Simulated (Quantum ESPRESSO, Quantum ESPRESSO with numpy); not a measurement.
## NaMgBr3 (invented, perovskite type): Seebeck coefficient, 600 K against p-type doping, fitted and tested on a withheld row

System: NaMgBr3 (invented, perovskite type), 1 Na, 1 Mg and 3 Br in the cell, space group Pm-3m. Cell as run: a = 5.311, b = 5.311, c = 5.311 Å, angles 90.0, 90.0, 90.0°, 5 atoms. From the study “NaMgBr3 (invented, perovskite type): band edges, effective masses and transport”.

Method: DFT PBE, scalar-relativistic, plane waves, GBRV ultrasoft pseudopotentials (Quantum ESPRESSO 7.5). Settings shared by all rows: cutoff 45 Ry. The valence top is 3-fold degenerate, so holes have several branches whose masses depend on direction. Spin–orbit coupling, left out here, would split a branch off, which lowers the hole density of states and the p-type Seebeck coefficient. Semilocal functionals usually give gaps that are too small, and light masses that are too light along with them. Spin–orbit coupling is left out, which can shift and split bands of the heavier elements. The structure was built on a prototype and is not known to exist; its stability against other structures was not tested.

Mean of the diagonal.

Computed values, one withheld:

| p-type doping (cm⁻³) | Seebeck coefficient, 600 K (μV/K) |
| --- | --- |
| 1.000e17 | 967.2 |
| 1.000e18 | 768.7 |
| 3.000e18 | 674.1 |
| 1.000e19 | 570.3 |
| 3.000e19 | ? |
| 1.000e20 | 372.1 |
| 3.000e20 | 278.0 |
| 1.000e21 | 176.7 |

Q: What Seebeck coefficient, 600 K should the row at p-type doping = 3.000e19 cm⁻³ hold? Fit a suitable law to the other rows.

**Law.** For a non-degenerate semiconductor the Seebeck coefficient moves by (k/e) ln 10 = 198 μV/K for each decade of carriers, a straight line in log10 n. Only rows with |S| over 200 μV/K (a picked bound, near the onset of degeneracy) and past any maximum of |S| are used. In symbols, S = c0 + c1 log10 n, with Seebeck coefficient, 600 K in μV/K.

**Fit.** Least squares on 6 rows: the means are 18.8257 for log10 n and 605.067 for the value; the sums about the means are Sxx = 8.27271 and Sxy = -1640.05. So c1 = Sxy/Sxx = -198.248 and c0 = 605.067 − c1 × 18.8257 = 4337.22.

| p-type doping (cm⁻³) | log10 n | computed | fit | computed − fit |
| --- | --- | --- | --- | --- |
| 1.000e17 | 17 | 967.2 | 967.00 | 0.20 |
| 1.000e18 | 18 | 768.7 | 768.76 | -0.06 |
| 3.000e18 | 18.477 | 674.1 | 674.19 | -0.09 |
| 1.000e19 | 19 | 570.3 | 570.51 | -0.21 |
| 1.000e20 | 20 | 372.1 | 372.26 | -0.16 |
| 3.000e20 | 20.477 | 278.0 | 277.70 | 0.30 |

The slope is -198 μV/K a decade, 100 % of the non-degenerate 198.

**Prediction.** At p-type doping = 3.000e19 cm⁻³, log10 n = 19.477, so the law predicts 475.94 μV/K. The computed value is 475.7 μV/K, 0.24 below the prediction (0.1 % of it). The row lies between fitted rows, so this is an interpolation. The miss is 1.3 times the rms residual of the fit, 0.19.

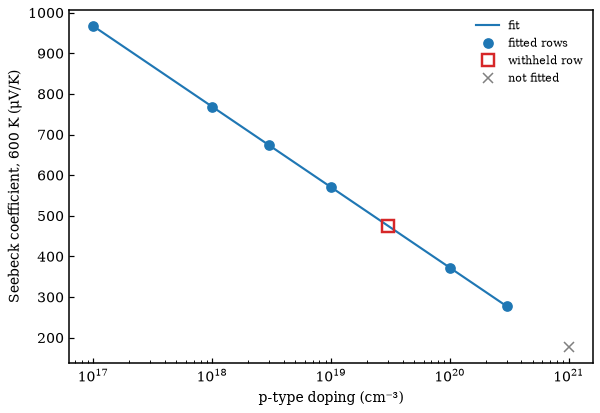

The rows, the fitted law and the withheld row.

Measured cost of this study's runs, whether or not they are used above (Quantum ESPRESSO's pw.x, PBE, NaMgBr3, 5 atoms, cutoff 45 Ry), all on 4 MPI ranks of Intel Xeon Platinum 8488C (Sapphire Rapids), shared host:

| run | k-mesh | dense mesh | runs | wall time |
| --- | --- | --- | --- | --- |
| SCF | 4×4×4 | – | 2 | 10 to 12 s each |
| cell relaxation | 4×4×4 | – | 1 | 59 s |
| states at fixed density | 10×10×10 | 10×10×10 | 1 | 20 s |
| bands at fixed density | – | – | 2 | 18 to 68 s each |

Each time is that of one step. Some steps read the files of earlier runs, which need not all be listed here.

[Hosts, paths, dates, database ids (printed as entryN), source tags and the programs' standing remarks are cut or masked in the printed files.]
